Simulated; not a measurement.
# Dielectric response of LiF (001) films, part 3 of 5

Aim: the electronic and static ε of rocksalt LiF (001) from films of several thicknesses in a field.

Plane-wave DFT, PBE, built-in PAW (set soft_1); PAW set soft_1 (the session's first sound run).

So far. Step 8 (Relaxing in the field, 6 atoms, field -0.05 V/Å): The dipole is -0.0140 e·Å, and the gap on the mesh 6.779 eV. Step 9 (Response with the atoms relaxed, 6 atoms, units 3): The induced dipole is that of a conductor 6.25 Å thick.

### 10. Relaxation, 10 atoms, units 5

This step: plane-wave DFT, PBE, built-in PAW (set soft_1); PAW set soft_1.

System of this step: LiF (001), 5 units. The cell holds 10 atoms: 5 Li and 5 F. Cell: a = 2.850 Å, b = 2.850 Å, c = 26.060 Å, α = 90.0°, β = 90.0°, γ = 90.0°. It derives from LiF (rocksalt LiF). Vacuum lies along c.

The next thickness, treated alike, so that differences show the interior and the faces cancel.

The input, input.yaml:

```yaml
crystal:
  lattice:
    - [2.84964033, 0.0, 0.0]
    - [0.0, 2.84964033, 0.0]
    - [0.0, 0.0, 26.06]
  atoms:
    - { symbol: Li, position: [0.5, 0.5, 0.3453568688] }
    - { symbol: F, position: [0.0, 0.0, 0.3453568688] }
    - { symbol: Li, position: [0.0, 0.0, 0.4226784344] }
    - { symbol: F, position: [0.5, 0.5, 0.4226784344] }
    - { symbol: Li, position: [0.5, 0.5, 0.5] }
    - { symbol: F, position: [0.0, 0.0, 0.5] }
    - { symbol: Li, position: [0.0, 0.0, 0.5773215656] }
    - { symbol: F, position: [0.5, 0.5, 0.5773215656] }
    - { symbol: Li, position: [0.5, 0.5, 0.6546431312] }
    - { symbol: F, position: [0.0, 0.0, 0.6546431312] }
kpoints:
  mp_grid: { grid: [10, 10, 1] }
hamiltonian:
  xc: pbe
  pseudopotentials: { kind: paw, paw: { folder: soft_1 } }
scf:
  occupations: { method: fixed }
  convergence: { dr2_threshold: 1.0e-09 }
efield:
  axis: 3
  dipole_correction: true
  ramp_position: 0.97
  ramp_width: 0.06
relax:
  f_tol: 0.003
  max_steps: 100
output:
  write_potential: true
  write_density: true
  volumetric_format: npy
```

The run is started by

```console
$ dft run input.yaml --threads 4 --pin off --max-ram 8192MiB --backend cpu --events-out ev --progress --plain --runs-dir out
```

Numbers of over 12 decimals in the logs are rounded to 6 here.

Output:

```text
[...]
Crystal: 10 atoms, lattice volume = 211.619 Å³
Basis set: ecut = 420 eV, 4139 PW (Γ), exchange–correlation on 40×40×360 points (8 copies of the dense FFT grid, shifted against one another)
Bands: 35, of which v1, the nominal top of the filled ones, is band 25 counted from 1 (24 counted from 0)
Symmetry: 8 space group operations
k-points: 21 of 100
[...]
- { symbol: F, position: [0, 0.0, 0.342063] }
    - { symbol: Li, position: [0, 0.0, 0.421012] }
    - { symbol: F, position: [0.5, 0.5, 0.421458] }
    - { symbol: Li, position: [0.5, 0.5, 0.500000] }
    - { symbol: F, position: [0, 0.0, 0.500000] }
    - { symbol: Li, position: [0, 0.0, 0.578988] }
    - { symbol: F, position: [0.5, 0.5, 0.578542] }
    - { symbol: Li, position: [0.5, 0.5, 0.655318] }
    - { symbol: F, position: [0, 0.0, 0.657937] }
[key lines of the parts left out:]
SCF converged after 6 iterations
Free energy (F): -5080.596794 eV
Fermi energy:    -4.279215 eV
Dipole field:    D = 0.000000 V/Å  (p = 0.000000 e·Å, saw-weighted, corrected)
Work function:   Φ+ = 7.6626 eV   Φ− = 7.6628 eV
```

Elapsed: 15 s, on 4 threads of Arm Neoverse V1, shared host; peak memory 0.53 GiB.

Relaxation path:

```
step  energy less that of the first step (eV)  largest force component (eV/Å)
   1                                   0.0000                          0.3622
   2                                  -0.0222                          0.0912
   3                                  -0.0255                          0.0342
   4                                  -0.0267                          0.0035
   5                                  -0.0267                          0.0004
```

Forces are held to the 8 operations that the run works with; a distortion that breaks them can't arise in this run.

The atoms that moved most (Å):

```csv
atom,dx,dy,dz,length
F2,0.000,0.000,-0.086,0.086
F10,0.000,0.000,0.086,0.086
Li7,0.000,0.000,0.043,0.043
Li3,0.000,0.000,-0.043,0.043
F4,0.000,0.000,-0.032,0.032
F8,0.000,0.000,0.032,0.032
Li1,0.000,0.000,-0.018,0.018
Li9,0.000,0.000,0.018,0.018
```

The relaxed structure:

```cif
data_structure
_symmetry_space_group_name_H-M 'P 1'
_symmetry_Int_Tables_number 1
_cell_length_a 2.8496
_cell_length_b 2.8496
_cell_length_c 26.0600
_cell_angle_alpha 90.000
_cell_angle_beta 90.000
_cell_angle_gamma 90.000
_cell_volume 211.62
loop_
_atom_site_label
_atom_site_type_symbol
_atom_site_fract_x
_atom_site_fract_y
_atom_site_fract_z
_atom_site_occupancy
Li1 Li 0.50000 0.50000 0.34468 1
F2 F 0.00000 0.00000 0.34206 1
Li3 Li 0.00000 0.00000 0.42101 1
F4 F 0.50000 0.50000 0.42146 1
Li5 Li 0.50000 0.50000 0.50000 1
F6 F 0.00000 0.00000 0.50000 1
Li7 Li 0.00000 0.00000 0.57899 1
F8 F 0.50000 0.50000 0.57854 1
Li9 Li 0.50000 0.50000 0.65532 1
F10 F 0.00000 0.00000 0.65794 1
```

The relaxation took 5 steps and lowered the energy by 0.027 eV; the largest force on the free atoms ends at 4.1e-4 eV/Å.

The gap is 6.87 eV, with the valence edge 7.66 eV and the conduction edge 0.79 eV under the upper vacuum level.

### 11. The relaxed film, single point, 10 atoms, units 5

The next thickness, treated alike, so that differences show the interior and the faces cancel.

input.yaml, the sections that differ from step 10:

```yaml
crystal:
  lattice:
    - [2.84964033, 0.0, 0.0]
    - [0.0, 2.84964033, 0.0]
    - [0.0, 0.0, 26.06]
  atoms:
    - { symbol: Li, position: [0.5, 0.5, 0.3446820979] }
    - { symbol: F, position: [0.0, 0.0, 0.3420631428] }
    - { symbol: Li, position: [0.0, 0.0, 0.4210123151] }
    - { symbol: F, position: [0.5, 0.5, 0.4214583228] }
    - { symbol: Li, position: [0.5, 0.5, 0.5000000002] }
    - { symbol: F, position: [0.0, 0.0, 0.5] }
    - { symbol: Li, position: [0.0, 0.0, 0.5789876852] }
    - { symbol: F, position: [0.5, 0.5, 0.5785416772] }
    - { symbol: Li, position: [0.5, 0.5, 0.6553179018] }
    - { symbol: F, position: [0.0, 0.0, 0.6579368569] }
output:
  eigenvalues: true
  write_potential: true
  write_density: true
  volumetric_format: npy
  elf: true
# kpoints, hamiltonian, scf, efield: as in step 10
# relax: removed
```

Output:

```text
[...]
Crystal: 10 atoms, lattice volume = 211.619 Å³
Basis set: ecut = 420 eV, 4139 PW (Γ)
Bands: 35, of which v1, the nominal top of the filled ones, is band 25 counted from 1 (24 counted from 0)
Symmetry: 8 space group operations
k-points: 21 of 100
[...]
k-point 1: bands = [... 21 lower, -4.5673, -4.4404, -4.4380, -4.3975, 2.7661, 2.7785, 3.7340, 4.3975, ... 6 higher]
  k-point 2: bands = [... 21 lower, -4.5537, -4.5182, -4.3933, -4.3672, 3.2892, 3.2976, 4.2848, 4.9374, ... 6 higher]
  k-point 20: bands = [... 21 lower, -5.3228, -5.2753, -4.6611, -4.6545, 10.0417, 10.0423, 10.2947, 10.2947, ... 6 higher]
[key lines of the parts left out:]
SCF converged after 11 iterations
Free energy (F): -5080.597812 eV
Fermi energy:    -4.279386 eV
Dipole field:    D = -0.000000 V/Å  (p = -0.000000 e·Å, saw-weighted, corrected)
Work function:   Φ+ = 7.6625 eV   Φ− = 7.6627 eV
```

Run time: 5.3 s. Hardware: 4 threads; peak memory 0.55 GiB; 20 s of CPU time.

The gap is 6.87 eV, with the valence edge 7.66 eV and the conduction edge 0.80 eV under the upper vacuum level.

### 12. Single point, 10 atoms, units 5, field 0.1 V/Å

Edit input.yaml of step 11 so:

```diff
@@ -23,3 +23,3 @@
   occupations: { method: fixed }
-  convergence: { dr2_threshold: 1.0e-09 }
+  convergence: { dr2_threshold: 1.0e-10 }
 efield:
@@ -27,6 +27,6 @@
   dipole_correction: true
-  ramp_position: 0.97
-  ramp_width: 0.06
+  ramp_position: 0.9615
+  ramp_width: 0.0769
+  amplitude: 0.1
 output:
-  eigenvalues: true
   write_potential: true
@@ -34,2 +34 @@
   volumetric_format: npy
-  elf: true
```

Output:

```text
[...]
Crystal: 10 atoms, lattice volume = 211.619 Å³
Basis set: ecut = 420 eV, 4139 PW (Γ)
Bands: 35, of which v1, the nominal top of the filled ones, is band 25 counted from 1 (24 counted from 0)
Symmetry: 8 space group operations
k-points: 21 of 100
[...]
k-point 0: bands = [... 21 lower, -4.5728, -4.4771, -4.2600, -4.2600, 2.2059, 2.9577, 3.2116, 4.3976, ... 6 higher]
  k-point 1: bands = [... 21 lower, -4.5609, -4.4965, -4.3460, -4.2433, 2.3847, 3.1361, 3.3956, 4.5807, ... 6 higher]
  k-point 2: bands = [... 21 lower, -4.6026, -4.5333, -4.4132, -4.1990, 2.9095, 3.6551, 3.9421, 5.1202, ... 6 higher]
  k-point 20: bands = [... 21 lower, -5.2763, -5.2583, -4.8560, -4.4593, 9.7563, 10.1805, 10.1805, 10.3247, ... 6 higher]
[key lines of the parts left out:]
SCF converged after 12 iterations
Free energy (F): -5080.599068 eV
Fermi energy:    -4.080938 eV
Dipole field:    D = 0.021473 V/Å  (p = 0.025113 e·Å, saw-weighted, corrected)
```

The job ended after 5.4 s (4 threads; peak memory 0.52 GiB; 21 s of CPU time).

The dipole is 0.0251 e·Å, and the gap on the mesh 6.287 eV.

### 13. Single point, 10 atoms, units 5, field -0.1 V/Å

Edit input.yaml of step 12 so:

```diff
@@ -29,3 +29,3 @@
   ramp_width: 0.0769
-  amplitude: 0.1
+  amplitude: -0.1
 output:
```

Output:

```text
[...]
Crystal: 10 atoms, lattice volume = 211.619 Å³
Basis set: ecut = 420 eV, 4139 PW (Γ)
Bands: 35, of which v1, the nominal top of the filled ones, is band 25 counted from 1 (24 counted from 0)
Symmetry: 8 space group operations
k-points: 21 of 100
[...]
k-point 0: bands = [... 21 lower, -4.5730, -4.4774, -4.2602, -4.2602, 2.2057, 2.9575, 3.2119, 4.3979, ... 6 higher]
  k-point 1: bands = [... 21 lower, -4.5611, -4.4967, -4.3462, -4.2435, 2.3846, 3.1359, 3.3959, 4.5809, ... 6 higher]
  k-point 2: bands = [... 21 lower, -4.6028, -4.5335, -4.4134, -4.1992, 2.9093, 3.6549, 3.9424, 5.1205, ... 6 higher]
  k-point 20: bands = [... 21 lower, -5.2765, -5.2586, -4.8562, -4.4595, 9.7561, 10.1803, 10.1803, 10.3244, ... 6 higher]
[key lines of the parts left out:]
SCF converged after 12 iterations
Free energy (F): -5080.599068 eV
Fermi energy:    -4.081142 eV
Dipole field:    D = -0.021473 V/Å  (p = -0.025113 e·Å, saw-weighted, corrected)
```

Wall time 5.4 s (4 threads); peak memory 0.52 GiB; 21 s of CPU time.

The dipole is -0.0251 e·Å, and the gap on the mesh 6.287 eV.

### 14. Response with the atoms held, 10 atoms, units 5

This step: plane-wave DFT, PBE, built-in PAW (set soft_1); response to a field along the normal, atoms held; PAW set soft_1.

Local field over the applied field, running mean. From the potentials at -0.1 and 0.1 V/Å; running mean over 2.015 Å, taken twice. The local field over applied field by z:

```
z (Å)  local field over applied field
    5                           0.998
    6                           0.981
    7                           0.882
    8                           0.667
    9                           0.501
   10                           0.473
   11                           0.484
   12                           0.487
   13                           0.486
   14                           0.487
   15                           0.485
   16                           0.474
   17                           0.496
   18                           0.654
   19                           0.872
   20                           0.979
   21                           0.998
   22                           1.000
```

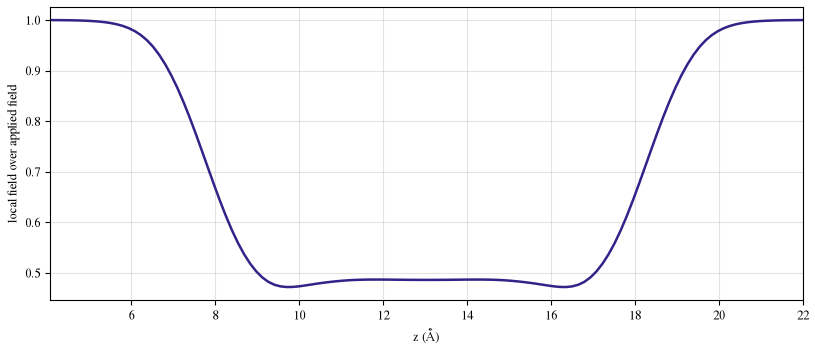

Local field over applied field against z.

The induced dipole is that of a conductor 5.60 Å thick.

### 15. Relaxing in the field, 10 atoms, units 5, field 0.05 V/Å

This step: plane-wave DFT, PBE, built-in PAW (set soft_1); PAW set soft_1.

The same pair of relaxations in the field for this thickness.

Edit input.yaml of step 13 so:

```diff
@@ -27,5 +27,8 @@
   dipole_correction: true
-  ramp_position: 0.9615
-  ramp_width: 0.0769
-  amplitude: -0.1
+  ramp_position: 0.97
+  ramp_width: 0.06
+  amplitude: 0.05
+relax:
+  f_tol: 0.0006
+  max_steps: 70
 output:
```

Output:

```text
[...]
Crystal: 10 atoms, lattice volume = 211.619 Å³
Basis set: ecut = 420 eV, 4139 PW (Γ), exchange–correlation on 40×40×360 points (8 copies of the dense FFT grid, shifted against one another)
Bands: 35, of which v1, the nominal top of the filled ones, is band 25 counted from 1 (24 counted from 0)
Symmetry: 8 space group operations
k-points: 21 of 100
[...]
- { symbol: Li, position: [0.5, 0.5, 0.344734] }
    - { symbol: F, position: [0, 0.0, 0.341941] }
    - { symbol: Li, position: [0, 0.0, 0.421065] }
    - { symbol: F, position: [0.5, 0.5, 0.421379] }
    - { symbol: Li, position: [0.5, 0.5, 0.500079] }
    - { symbol: F, position: [0, 0.0, 0.499932] }
    - { symbol: Li, position: [0, 0.0, 0.579079] }
    - { symbol: F, position: [0.5, 0.5, 0.578499] }
    - { symbol: Li, position: [0.5, 0.5, 0.655424] }
    - { symbol: F, position: [0, 0.0, 0.657868] }
[key lines of the parts left out:]
SCF converged after 5 iterations
Free energy (F): -5080.597357 eV
Fermi energy:    -4.268618 eV
Dipole field:    D = 0.019242 V/Å  (p = 0.022503 e·Å, saw-weighted, corrected)
```

It took 12 s on 4 threads; peak memory 0.51 GiB; 46 s of CPU time.

Hardly anything moved in the relaxation; the energy changed by under 0.2 meV an atom.

The relaxation took 4 steps and lowered the energy by 2.5e-4 eV; the largest force on the free atoms ends at 4.8e-4 eV/Å.

The dipole is 0.0225 e·Å, and the gap on the mesh 6.782 eV.

### 16. Relaxing in the field, 10 atoms, units 5, field -0.05 V/Å

The opposite sign, again from the field-free geometry; the difference of the two cancels what relaxes without a field.

Edit input.yaml of step 15 so:

```diff
@@ -29,3 +29,3 @@
   ramp_width: 0.06
-  amplitude: 0.05
+  amplitude: -0.05
 relax:
```

Output:

```text
[...]
Crystal: 10 atoms, lattice volume = 211.619 Å³
Basis set: ecut = 420 eV, 4139 PW (Γ), exchange–correlation on 40×40×360 points (8 copies of the dense FFT grid, shifted against one another)
Bands: 35, of which v1, the nominal top of the filled ones, is band 25 counted from 1 (24 counted from 0)
Symmetry: 8 space group operations
k-points: 21 of 100
[...]
- { symbol: Li, position: [0.5, 0.5, 0.344576] }
    - { symbol: F, position: [0, 0.0, 0.342132] }
    - { symbol: Li, position: [0, 0.0, 0.420921] }
    - { symbol: F, position: [0.5, 0.5, 0.421501] }
    - { symbol: Li, position: [0.5, 0.5, 0.499921] }
    - { symbol: F, position: [0, 0.0, 0.500068] }
    - { symbol: Li, position: [0, 0.0, 0.578935] }
    - { symbol: F, position: [0.5, 0.5, 0.578621] }
    - { symbol: Li, position: [0.5, 0.5, 0.655266] }
    - { symbol: F, position: [0, 0.0, 0.658059] }
[key lines of the parts left out:]
SCF converged after 5 iterations
Free energy (F): -5080.597357 eV
Fermi energy:    -4.268618 eV
Dipole field:    D = -0.019242 V/Å  (p = -0.022503 e·Å, saw-weighted, corrected)
```

Wall time 12 s (4 threads); peak memory 0.5 GiB; 46 s of CPU time.

No atom moved by 0.005 Å in the relaxation.

The relaxation took 4 steps and lowered the energy by 2.5e-4 eV; the largest force on the free atoms ends at 4.8e-4 eV/Å.

The dipole is -0.0225 e·Å, and the gap on the mesh 6.782 eV.

### 17. Response with the atoms relaxed, 10 atoms, units 5

This step: plane-wave DFT, PBE, built-in PAW (set soft_1); response to a field along the normal, atoms relaxed; PAW set soft_1.

Local field over the applied field, running mean. From the potentials at -0.05 and 0.05 V/Å; running mean over 2.015 Å, taken twice. Local field over applied field against z:

```csv
z (Å),local field over applied field
5,0.998
6,0.977
7,0.771
8,0.417
9,0.152
10,0.0312
11,0.0461
12,0.0825
13,0.0769
14,0.0817
15,0.0506
16,0.0331
17,0.137
18,0.392
19,0.756
20,0.973
21,0.998
22,1.000
```

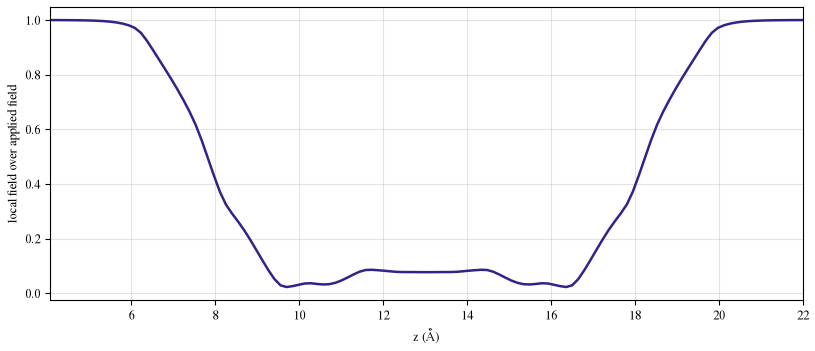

Local field over applied field against z.

The induced dipole is that of a conductor 10.03 Å thick.

### 18. Relaxation, 16 atoms, units 8

This step: plane-wave DFT, PBE, built-in PAW (set soft_1); PAW set soft_1.

System of this step: LiF (001), 8 units. The cell holds 16 atoms: 8 Li and 8 F. Cell: a = 2.850 Å, b = 2.850 Å, c = 32.105 Å, α = 90.0°, β = 90.0°, γ = 90.0°. It derives from LiF (rocksalt LiF). Vacuum lies along c.

The next thickness, treated alike, so that differences show the interior and the faces cancel.

The input, input.yaml:

```yaml
crystal:
  lattice:
    - [2.84964033, 0.0, 0.0]
    - [0.0, 2.84964033, 0.0]
    - [0.0, 0.0, 32.105]
  atoms:
    - { symbol: Li, position: [0.5, 0.5, 0.2803301666] }
    - { symbol: F, position: [0.0, 0.0, 0.2803301666] }
    - { symbol: Li, position: [0.0, 0.0, 0.3430929762] }
    - { symbol: F, position: [0.5, 0.5, 0.3430929762] }
    - { symbol: Li, position: [0.5, 0.5, 0.4058557857] }
    - { symbol: F, position: [0.0, 0.0, 0.4058557857] }
    - { symbol: Li, position: [0.0, 0.0, 0.4686185952] }
    - { symbol: F, position: [0.5, 0.5, 0.4686185952] }
    - { symbol: Li, position: [0.5, 0.5, 0.5313814048] }
    - { symbol: F, position: [0.0, 0.0, 0.5313814048] }
    - { symbol: Li, position: [0.0, 0.0, 0.5941442143] }
    - { symbol: F, position: [0.5, 0.5, 0.5941442143] }
    - { symbol: Li, position: [0.5, 0.5, 0.6569070238] }
    - { symbol: F, position: [0.0, 0.0, 0.6569070238] }
    - { symbol: Li, position: [0.0, 0.0, 0.7196698334] }
    - { symbol: F, position: [0.5, 0.5, 0.7196698334] }
kpoints:
  mp_grid: { grid: [10, 10, 1] }
hamiltonian:
  xc: pbe
  pseudopotentials: { kind: paw, paw: { folder: soft_1 } }
scf:
  occupations: { method: fixed }
  convergence: { dr2_threshold: 1.0e-09 }
efield:
  axis: 3
  dipole_correction: true
  ramp_position: 0.97
  ramp_width: 0.06
relax:
  f_tol: 0.003
  max_steps: 100
output:
  write_potential: true
  write_density: true
  volumetric_format: npy
```

Output:

```text
[...]
Crystal: 16 atoms, lattice volume = 260.707 Å³
Basis set: ecut = 420 eV, 5135 PW (Γ), exchange–correlation on 40×40×432 points (8 copies of the dense FFT grid, shifted against one another)
Bands: 56, of which v1, the nominal top of the filled ones, is band 40 counted from 1 (39 counted from 0)
Symmetry: 8 space group operations
k-points: 21 of 100
[...]
- { symbol: F, position: [0.5, 0.5, 0.468073] }
    - { symbol: Li, position: [0.5, 0.5, 0.531933] }
    - { symbol: F, position: [0, 0.0, 0.531927] }
    - { symbol: Li, position: [0, 0.0, 0.595737] }
    - { symbol: F, position: [0.5, 0.5, 0.595799] }
    - { symbol: Li, position: [0.5, 0.5, 0.659911] }
    - { symbol: F, position: [0, 0.0, 0.659535] }
    - { symbol: Li, position: [0, 0.0, 0.721866] }
    - { symbol: F, position: [0.5, 0.5, 0.723996] }
[key lines of the parts left out:]
SCF converged after 7 iterations
Free energy (F): -8129.122466 eV
Fermi energy:    -3.260617 eV
Dipole field:    D = -0.000000 V/Å  (p = -0.000000 e·Å, saw-weighted, corrected)
Work function:   Φ+ = 7.6635 eV   Φ− = 7.6631 eV
```

Run time: 32 s. Hardware: 4 threads; peak memory 0.71 GiB; 2.1 min of CPU time.

Step by step:

```
step  energy less that of the first step (eV)  largest force component (eV/Å)
   1                                   0.0000                          0.3622
   2                                  -0.0235                          0.0993
   3                                  -0.0294                          0.0277
   4                                  -0.0315                          0.0053
   5                                  -0.0318                          0.0013
```

Forces are held to the 8 operations that the run works with; a distortion that breaks them can't arise in this run.

The atoms that moved most (Å):

```
atom     dx     dy      dz  length
 F16  0.000  0.000   0.139   0.139
  F2  0.000  0.000  -0.139   0.139
 Li3  0.000  0.000  -0.096   0.096
Li13  0.000  0.000   0.096   0.096
 F14  0.000  0.000   0.084   0.084
  F4  0.000  0.000  -0.084   0.084
Li15  0.000  0.000   0.071   0.071
 Li1  0.000  0.000  -0.071   0.071
```

Running mean over 2.015 Å of the planar mean; the ramp of the sawtooth is left out. The electron's electrostatic potential energy less the highest filled level by z:

```csv
z (Å),electron's electrostatic potential energy less the highest filled level (eV)
5.0,7.66
7.5,6.42
10.0,0.502
12.5,0.476
15.0,0.394
17.5,0.443
20.0,0.609
22.5,0.531
25.0,7.41
27.5,7.66
```

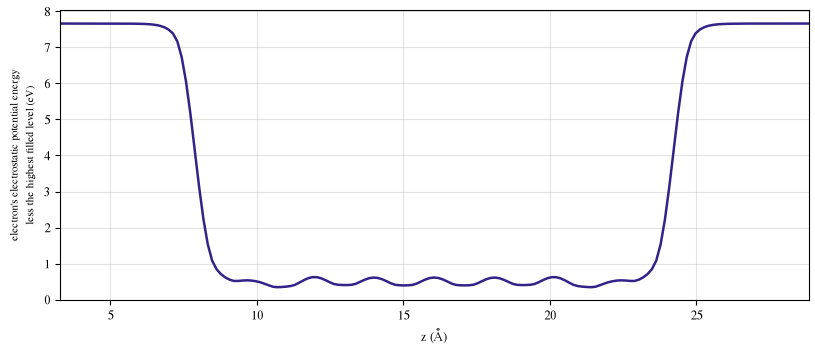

Electron's electrostatic potential energy less the highest filled level, plotted against z.

The relaxation took 5 steps and lowered the energy by 0.032 eV; the largest force on the free atoms ends at 0.0013 eV/Å.

The gap is 6.87 eV, with the valence edge 7.66 eV and the conduction edge 0.79 eV under the upper vacuum level.

[end of part 3 of 5]

[Logs are printed without paths, hosts, clocks, repeated set-up lines and the standing remarks that a program may print on its own settings, such as how far it seeks lower states.]

[Hosts, paths, dates, database ids (printed as entryN), source tags and the programs' standing remarks are cut or masked in the printed files.]

[Maps of the electrostatic potential energy from the program leave out the sawtooth potential of an applied field or a dipole correction, so their vacuum need not be flat; planar profiles and work functions include it.]
